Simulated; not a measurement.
# How the Pt(100) surface relaxes

A slab of four planes of Pt, cut to show its Pt(100) face. The atoms were relaxed with PBE. Deeper planes are drawn paler.

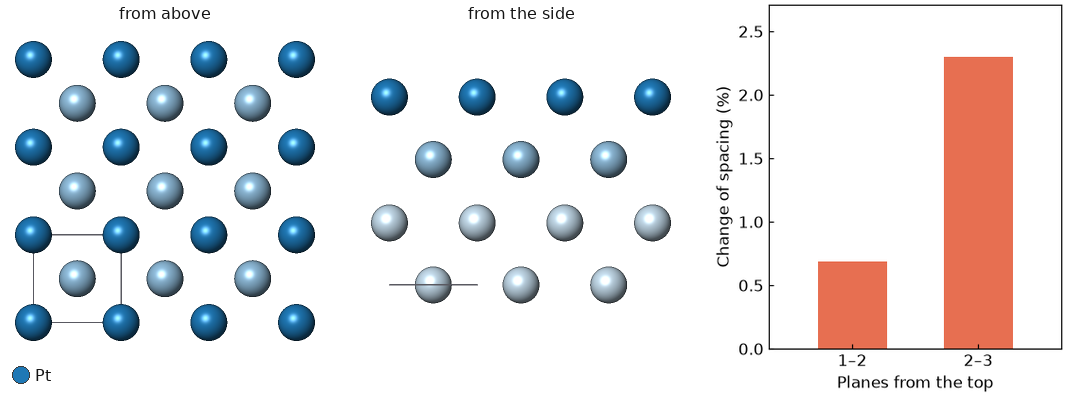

Before relaxing, all planes stood 1.960 Å apart, as in the crystal. The two lowest planes were held in place. The outermost spacing grows to 1.973 Å, by 0.7 %, and the one below it grows by 2.3 %. A surface atom has eight nearest neighbours, an atom inside the crystal twelve. The slab is thin and keeps the crystal's measured lattice constant in the plane, not the one that PBE would give, so the percentages describe this slab better than a thick crystal.

Run time: 23 s on 4 threads of Arm Neoverse V1, shared host (relaxation of atoms, PBE, Pt, 4 atoms, k-mesh 12×12×1, cutoff 420 eV).
